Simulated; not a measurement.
Redistribution: CH2BrI + C2F3I → CHBrI2 + C2HF3

Species: CH2BrI (bromoiodomethane) `BrCI`, singlet; C2F3I `FC(F)=C(F)I`, singlet; CHBrI2 (bromodiiodomethane) `BrC(I)I`, singlet; C2HF3 (trifluoroethylene) `FC=C(F)F`, singlet. The partners trade H for I; both sit on C, so the bond types are kept.

Shapes, held fixed at every level: PBE0-D4/def2-TZVP. Programs: an electronic-structure code. The zero-point and thermal change to 298 K, harmonic and unscaled (PBE0-D4/def2-TZVP), is -0.3 kJ/mol.

| level | kind | ΔH(298 K) (kJ/mol) | less CCSD(T)/def2-TZVPP | core time (sum over the molecules) |
| --- | --- | --- | --- | --- |
| HF/def2-TZVPP | Hartree–Fock | +13.6 | +6.4 | – |
| BHLYP-D4/def2-TZVPP | global hybrid | +5.8 | -1.4 | 41 s |
| r2SCAN0-D4/def2-TZVPP | global hybrid | +12.9 | +5.7 | 53 s |
| wB97M-V/def2-TZVPP | range-separated hybrid | +10.7 | +3.5 | 1.9 min |
| wB97X-V/def2-TZVPP | range-separated hybrid | +12.3 | +5.1 | 77 s |
| MP2/def2-TZVPP | perturbation theory | -0.6 | -7.8 | – |
| CCSD(T)/def2-SVP | coupled cluster or CI | +8.0 | +0.8 | 79 s |
| CCSD(T)/def2-TZVPP | coupled cluster or CI | +7.2 | 0.0 | 24 min |

The highest level, CCSD(T)/def2-TZVPP, gives ΔH(298 K) = +7.2 kJ/mol; the levels span -0.6 to +13.6. They disagree on the sign: 7 of 8 are positive. The column of differences is taken from that level and isn't an error. No measured value is set beside it here. For atoms past krypton def2 sets carry core potentials with scalar relativity. Relativity is left out for Br. Outer-core shells of Br, I are correlated, in sets that cover them unevenly. Core time is wall time times threads, on shared x86 and Arm servers, and rough.

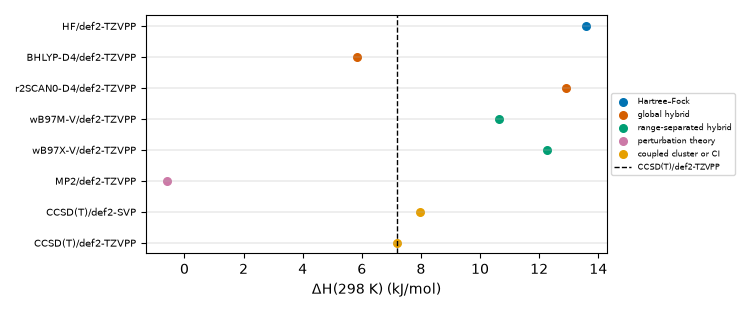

The values of the table, level by level.

Cost: 28 timed runs behind this (inputs of 5 to 6 atoms) took 1.4 s to 4.8 min of wall time each (median 5.4 s), on 2 to 4 threads (processor not recorded). Among them: BHLYP-D4/def2-TZVPP single point (4 runs), 1.4 to 7 s each; CCSD(T)/def2-SVP single point (4 runs), 2.2 to 14 s each; wB97M-V/def2-TZVPP single point (4 runs), 4.1 to 19 s each; PBE0-D4/def2-TZVP vibrational analysis (4 runs), 32 s to 2.7 min each. The times give a sense of scale, and aren't a controlled comparison. The program was a development build.
